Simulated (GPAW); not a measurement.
## C2HCl2F: atomisation calculation

The run: atomisation calculation of C2HCl2F. Method and program: RPBE/plane waves, RKS, scalar-relativistic datasets (GPAW 26.7.0).

The geometry comes from this level: GFN2-xTB.

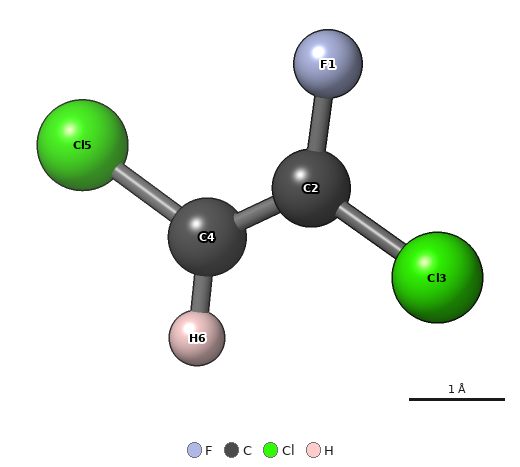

*The input geometry (ball-and-stick view, seen at a tilt; atoms are numbered from 1 in the order of the input).*

Bond lengths as drawn: C–C 1.33 Å, C–Cl 1.71 Å, C–F 1.33 Å and C–H 1.08 Å.

**Input file (gs.py)**
```python
from ase import Atoms
from gpaw import GPAW, PW

molecule = Atoms('FCClCClH',
    positions=[[  0.348850,  -1.453280,  -0.886360],
               [  0.270440,  -0.562230,   0.101120],
               [  0.956130,  -1.120330,   1.567750],
               [ -0.283340,   0.635940,  -0.041140],
               [ -0.962500,   1.168130,  -1.520210],
               [ -0.329590,   1.331780,   0.778840]])
molecule.center(vacuum=4.5)

calc = GPAW(mode={'name': 'pw', 'ecut': 400},
            xc='RPBE',
            maxiter=100,
            symmetry='off',
            txt='gs.txt')
molecule.calc = calc

e = molecule.get_potential_energy()
e_mol = {'RPBE': e}

e_atom = {}
for symbol in sorted(set(molecule.symbols)):
    atom = Atoms(symbol, cell=molecule.cell, pbc=molecule.pbc)
    atom.center()
    atom.calc = GPAW(mode={'name': 'pw', 'ecut': 400},
                     maxiter=150,
                     symmetry='off',
                     hund=True,
                     xc='RPBE',
                     txt=f'{symbol}_atom.txt')
    e = atom.get_potential_energy()
    e_atom[symbol] = {'RPBE': e}

atomisation = {xc: sum(e_atom[x][xc] for x in molecule.symbols) - e_mol[xc] for xc in e_mol}
for xc, de in atomisation.items():
    print(f'{xc:32} {de:9.3f} eV')
```

Command:
```bash
python3 -u gs.py | tee gs.out
```

**What the program printed**
```
RPBE                                22.645 eV
```

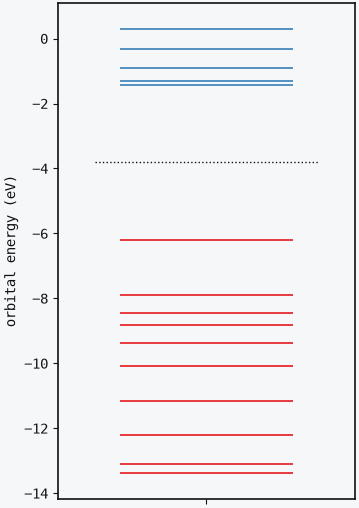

*Orbital energies near the frontier; the dotted line parts filled from empty levels, and levels within 0.02 eV of each other stand side by side.*

Highest filled −6.19 eV, lowest empty −1.43 eV, 4.76 eV apart.

**Results in brief**

- outcome: converged
- energy relative to the program's reference atoms: −26.6295 eV
- atomisation energy: 22.645 eV
- HOMO: −6.19 eV
- LUMO: −1.43 eV
- dipole moment: 1.20 D
- hardware: 1 thread of Arm Neoverse V2, 24 GiB of memory available, shared host
- wall time: 34 s
- peak memory: 0.94 GiB
